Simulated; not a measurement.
Geometry relaxation, with input and output: ThIr$_{3}$B$_{2}$ (part 2 of 2)

ThIr$_{3}$B$_{2}$ (P6/mmm, 6 atoms in the cell); DFT PBEsol, scalar-relativistic, plane waves, PAW, no spin polarisation; cutoff 420 eV, 4×4×6 k-mesh, Gaussian smearing of 0.05 eV. The structure derives from an entry of the Crystallography Open Database. It belongs to a series of runs on one base structure; here: volume 13.682 Å³/atom.

Geometry of the input (Å; fractional positions):
```
5.4177  0.0000  0.0000
-2.7088  4.6919  0.0000
0.0000  0.0000  3.2296
Th 0.0000  0.0000  0.0000
B  0.3333  0.6667  0.0000
B  0.6667  0.3333  0.0000
Ir 0.5000  0.0000  0.5000
Ir 0.5000  0.5000  0.5000
Ir -0.0000  0.5000  0.5000
```

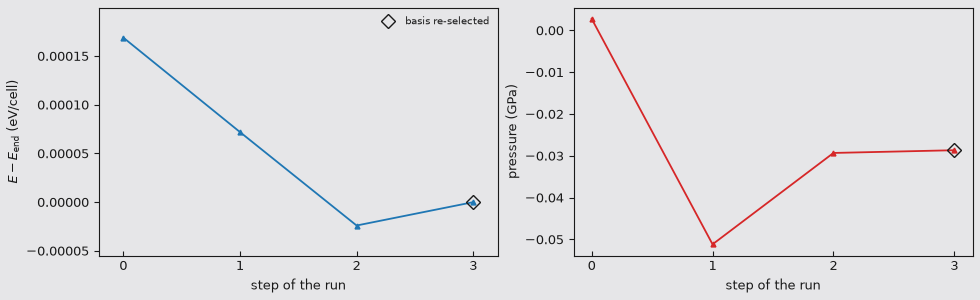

Fig. 1: Progress of the relaxation, step by step (the first geometry is step 0 here and step 1 in the log). The energy falls by 0.2 meV per cell of the calculation in 2 geometry steps. All forces vanish by symmetry, so only the cell relaxes. The pressure goes from 0.00 to −0.03 GPa. No atom moves by more than 0.005 Å relative to the cell. Among the contacts that change: Th1–Th1 3.230 → 3.225 Å. The space group stays P6/mmm (No. 191). A last SCF at the same geometry on a re-selected plane-wave basis shifts the energy by +0.0 meV per cell of the calculation. (Atoms are counted from 1 in the order of the input.)

```
basis re-selected at this cell: Δ(F+E_penalty+E_count) = +2.379e-5 eV, ΔP = +0.001 GPa vs the last step (what re-selecting the basis moved, of the pressure what is left beyond the Pulay correction that the steps carried, after the strain that the cell walked since its last selection, with what the two solves' SCF thresholds leave and, on support functions, any second-order correction that the steps lacked; it is no measure of the basis error at this ecutwfc). This SCF's stress stands 1.41e-2 GPa from its target on what of the cell is left free (relax.cell.stress_tol is 1.00e-1 GPa) and its largest allowed force component is 1.08e-16 eV/Å (relax.f_tol is 1.00e-2 eV/Å): within both
SCF converged after 7 iterations
Free energy (F): -48762.887709 eV
Harris-Foulkes:  -48762.887709 eV  (|F-HF|=7.28e-12)
Internal energy: -48762.886535 eV  (E = F + TS)
E sigma→0 (E₀):  -48762.887122 eV
Entropy (-TS):   -0.001174 eV (-0.196 meV/atom)
Fermi energy:    21.232797 eV
--- Per-component energies (eV) ---
  E_band       = -319.969456
  E_kinetic    = 2198.657025
  E_local      = -4761.494051  (includes V_loc(G=0)·N_el)
  E_nonlocal   = 410.713713
  E_hartree    = 1874.392267
  E_xc         = -1253.783223
  E_vxc        = -1158.862646  (∫ρ·V_xc dr)
  E_paw        = -39291.821827  (= ΣΔE_a)
  E_vpaw       = -757.768200  (= ΣTr[D̂ρ^β])
  E_aug_tail   = 0.000166  (compensation charges beyond the density's cutoff)
  E_ewald      = -7940.513211
  E_core_change = 0.962605  (= ΣΔE_core)
  E_smearing   = -0.001174  (= −TS)
  E_closure    = 0.000000  (closes the sum)
  Σ components = -48762.887709   (vs F -48762.887709, Δ=0.00e0)
--- Forces (eV/Å), atoms counted from 1 ---
  atom   1  Th     0.00000000    -0.00000000     0.00000000
  atom   2  B      0.00000000     0.00000000     0.00000000
  atom   3  B     -0.00000000    -0.00000000    -0.00000000
  atom   4  Ir    -0.00000000     0.00000000     0.00000000
  atom   5  Ir    -0.00000000     0.00000000     0.00000000
  atom   6  Ir     0.00000000    -0.00000000     0.00000000
  max |Σ_I F_I| component: 1.85e-17 eV/Å
--- Stress (GPa, compression-positive) ---
       -0.021584      -0.000000      -0.000000
       -0.000000      -0.021584      -0.000000
       -0.000000      -0.000000      -0.042799
  P = ⅓ Tr σ = -0.0287 GPa (-0.287 kbar)
--- Band table (eV; the first three rows and the last of 16) ---
  k-point 0: bands = ["-71.2168", "-71.1818", "-71.1818", "-28.6737", "-28.2438", "-28.2438", "-28.0483", "-27.9779", "-27.9779", "-27.9089", "-27.9089", "-27.7854", "-17.9612", "3.8469", "3.8469", "5.3218", "9.0994", "13.5002", "13.5002", "14.4140", "14.4694", "14.7770", "15.2904", "16.3118", "16.3118", "17.6861", "17.6861", "19.2622", "19.2622", "20.1396", "20.1396", "20.3185", "20.7491", "20.7491", "21.1825", "21.7153", "22.5526", "22.6006", "22.6006", "23.7332", "23.9678", "23.9678"]
  k-point 1: bands = ["-71.2164", "-71.1813", "-71.1813", "-28.6717", "-28.2419", "-28.2419", "-28.0668", "-27.9948", "-27.9948", "-27.9075", "-27.9075", "-27.7843", "-17.8993", "3.9189", "3.9189", "4.4202", "9.5621", "12.8696", "13.9899", "13.9899", "14.6608", "16.0517", "16.2335", "16.5334", "16.5334", "17.0284", "17.0284", "19.3281", "19.3281", "19.5089", "19.5089", "19.9279", "20.6947", "21.3727", "21.3727", "22.3495", "22.5622", "22.9587", "22.9587", "23.5102", "23.5102", "24.0760"]
  k-point 2: bands = ["-71.2155", "-71.1805", "-71.1805", "-28.6679", "-28.2381", "-28.2381", "-28.1037", "-28.0285", "-28.0285", "-27.9047", "-27.9047", "-27.7819", "-17.7721", "2.9960", "4.0663", "4.0663", "10.7278", "11.8181", "14.0728", "15.0817", "15.0817", "16.1928", "16.1928", "17.0188", "17.2473", "17.2473", "17.7681", "19.0714", "19.0714", "19.3158", "19.4647", "19.4647", "19.9877", "20.3141", "20.3141", "22.1856", "22.1856", "22.5814", "23.3211", "24.2311", "24.2456", "24.2456"]
  k-point 15: bands = ["-71.2034", "-71.1917", "-71.1800", "-28.5029", "-28.3419", "-28.1636", "-28.0962", "-28.0708", "-28.0455", "-27.9835", "-27.9017", "-27.8439", "-17.7094", "2.4914", "4.1764", "4.1863", "11.9973", "12.8502", "13.0645", "14.7734", "15.2180", "15.8509", "16.3577", "16.3951", "16.9745", "17.0823", "17.5502", "17.8438", "19.2311", "19.4311", "19.4582", "19.6377", "20.1019", "20.4410", "20.4822", "20.8423", "21.9121", "22.9864", "23.6596", "23.9439", "24.0540", "24.6744"]
--- Relaxed structure (3 steps of the walk, 3 accepted, 1 SCFs on fresh bases) ---
  F+E_penalty+E_count = -48762.88770900 eV   max|allowed force component| = 1.079e-16 eV/Å   (the final SCF, on the basis selected at the relaxed cell)
  cell:  # Å, volume = 82.0941 Å³
    - [5.421289073294556, 1.0780652837000485e-10, 4.501448855370688e-35]
    - [-2.710644536740641, 4.69497405867818, 5.112861579070076e-35]
    - [2.683428334205454e-35, 5.068697964610302e-35, 3.2253459231747277]
  atoms:
    - { symbol: Th, position: [-6.033371347831992e-36, 1.068966381074083e-37, 0.0] }
    - { symbol: B, position: [0.3333333333333333, 0.6666666666666667, -2.6727647100921956e-51] }
    - { symbol: B, position: [0.6666666666666669, 0.3333333333333333, 0.0] }
    - { symbol: Ir, position: [0.5, -5.3980042287238797e-36, 0.49999999999999994] }
    - { symbol: Ir, position: [0.5, 0.5, 0.49999999999999994] }
    - { symbol: Ir, position: [-5.1739008866160364e-36, 0.5, 0.49999999999999994] }
```

**Trajectory as extended XYZ (Å, eV, eV/Å), 4 frames, from step=1 to step=4**
```
6
Lattice="5.4177 0.0000 0.0000 -2.7088 4.6919 0.0000 0.0000 0.0000 3.2296" Properties=species:S:1:pos:R:3:forces:R:3 step=1 energy=-48762.88754 pressure_GPa=0.00
Th    0.0000    0.0000    0.0000    0.0000   0.0000   0.0000
B     0.0000    3.1279    0.0000    0.0000   0.0000   0.0000
B     2.7088    1.5640    0.0000    0.0000   0.0000   0.0000
Ir    2.7088    0.0000    1.6148    0.0000   0.0000   0.0000
Ir    1.3544    2.3459    1.6148    0.0000   0.0000   0.0000
Ir   -1.3544    2.3459    1.6148    0.0000   0.0000   0.0000
6
Lattice="5.4239 0.0000 0.0000 -2.7120 4.6973 0.0000 0.0000 0.0000 3.2222" Properties=species:S:1:pos:R:3:forces:R:3 step=2 energy=-48762.88764 pressure_GPa=-0.05
Th    0.0000    0.0000    0.0000    0.0000   0.0000   0.0000
B     0.0000    3.1315    0.0000    0.0000   0.0000   0.0000
B     2.7120    1.5658    0.0000    0.0000   0.0000   0.0000
Ir    2.7120    0.0000    1.6111    0.0000   0.0000   0.0000
Ir    1.3560    2.3486    1.6111    0.0000   0.0000   0.0000
Ir   -1.3560    2.3486    1.6111    0.0000   0.0000   0.0000
6
Lattice="5.4213 0.0000 0.0000 -2.7106 4.6950 0.0000 0.0000 0.0000 3.2253" Properties=species:S:1:pos:R:3:forces:R:3 step=3 energy=-48762.88773 pressure_GPa=-0.03
Th    0.0000    0.0000    0.0000    0.0000   0.0000   0.0000
B     0.0000    3.1300    0.0000    0.0000   0.0000   0.0000
B     2.7106    1.5650    0.0000    0.0000   0.0000   0.0000
Ir    2.7106    0.0000    1.6127    0.0000   0.0000   0.0000
Ir    1.3553    2.3475    1.6127    0.0000   0.0000   0.0000
Ir   -1.3553    2.3475    1.6127    0.0000   0.0000   0.0000
6
Lattice="5.4213 0.0000 0.0000 -2.7106 4.6950 0.0000 0.0000 0.0000 3.2253" Properties=species:S:1:pos:R:3:forces:R:3 step=4 energy=-48762.88771 pressure_GPa=-0.03
Th    0.0000    0.0000    0.0000    0.0000   0.0000   0.0000
B     0.0000    3.1300    0.0000    0.0000   0.0000   0.0000
B     2.7106    1.5650    0.0000    0.0000   0.0000   0.0000
Ir    2.7106    0.0000    1.6127    0.0000   0.0000   0.0000
Ir    1.3553    2.3475    1.6127    0.0000   0.0000   0.0000
Ir   -1.3553    2.3475    1.6127    0.0000   0.0000   0.0000
```

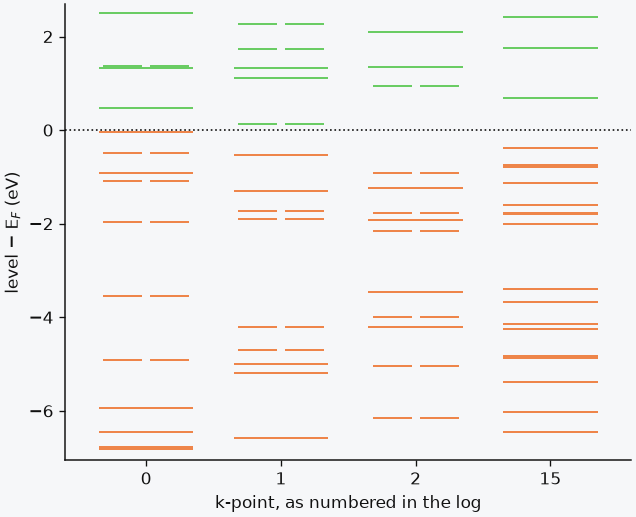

Fig. 2: Kohn–Sham levels near the Fermi level (dotted) at the few k-points that the log prints; levels within 0.02 eV of each other stand side by side. The system is metallic on the full mesh.

A run of the PBEsol fixed-volume relaxation behind this (6 atoms in its input) took 4.8 s (wall time) on 4 threads of Arm Neoverse V1, with a peak memory of 0.46 GiB. The command was `dft run input.yaml --threads 4 --pin off --max-ram 8192MiB --backend cpu --events-out ev --progress --plain --runs-dir out`. The host was shared, so the time is rough. The program was a development build.
